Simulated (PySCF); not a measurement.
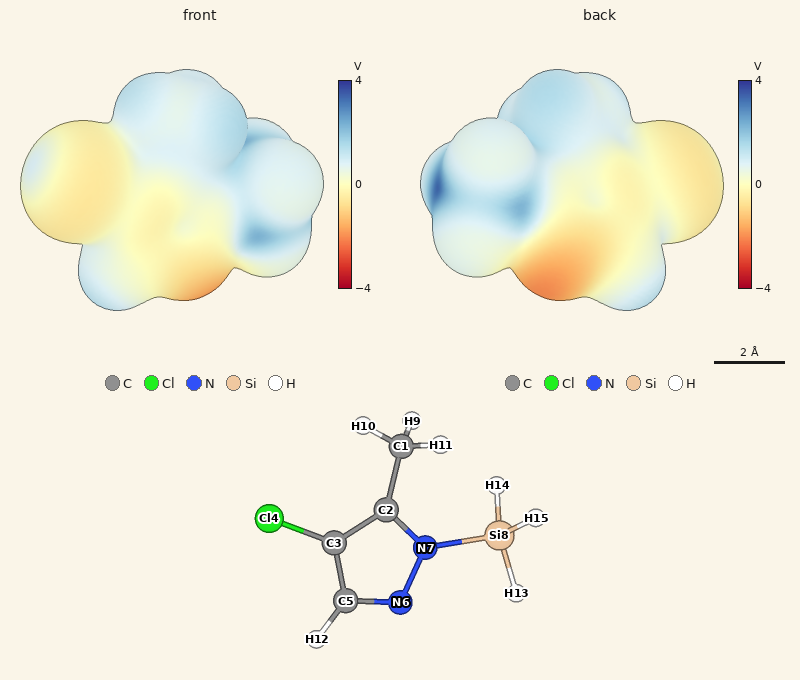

*C$_{4}$H$_{7}$ClN$_{2}$Si. The electrostatic potential painted on the density surface at 0.004 e/bohr³, seen from the front and from behind; the colour scale runs from red (negative) to blue (positive). The bare structure is drawn below in the same view.*

Geometry: GFN2-xTB.

The calculation used PySCF, CAM-B3LYP/def2-SVPD, SCF density, gas phase.

Input file:

```
{"job": {"kind": "uv", "xc": "CAM-B3LYP", "basis": "def2-SVPD", "nstates": 8, "ntriplets": 3}, "charge": 0, "multiplicity": 1}
C      0.074942     1.794695     0.121821
C     -0.490087     0.433341    -0.031526
C     -1.791325     0.015420    -0.212379
Cl    -3.189040     1.004323    -0.315214
C     -1.729538    -1.388553    -0.294824
N     -0.488618    -1.789856    -0.173286
N      0.271381    -0.690063    -0.012393
Si     2.007490    -0.899658     0.178966
H      0.793735     2.002520    -0.669928
H     -0.726852     2.526712     0.073007
H      0.586378     1.891232     1.078799
H     -2.529635    -2.086963    -0.434587
H      2.190027    -2.337861     0.113491
H      2.648479    -0.161839    -0.912174
H      2.368251    -0.305459     1.468317
```

Command:

```sh
OMP_NUM_THREADS=1 python probes_run.py task.json out
```

### Describe the electrostatic potential map.

The most negative region (about −1.9 V, or −44 kcal/mol for a unit charge) lies over N6, the most positive (about +2.9 V, or +67 kcal/mol for a unit charge) over Si8. Cl4 shows a σ-hole: about +0.8 V, or +18 kcal/mol for a unit charge at the tip opposite its bond, against about −0.4 V, or −9 kcal/mol for a unit charge on its flanks. N6 is a likely acceptor of a hydrogen bond.

### What dipole moment does the calculation give?

Its dipole moment is 2.79 D.

Run time: the TDDFT CAM-B3LYP/def2-SVPD run behind this (15 atoms in its input) needed 2 min of wall time on one thread of Arm Neoverse N1, with a peak memory of 1 GiB. The host was shared with other jobs.
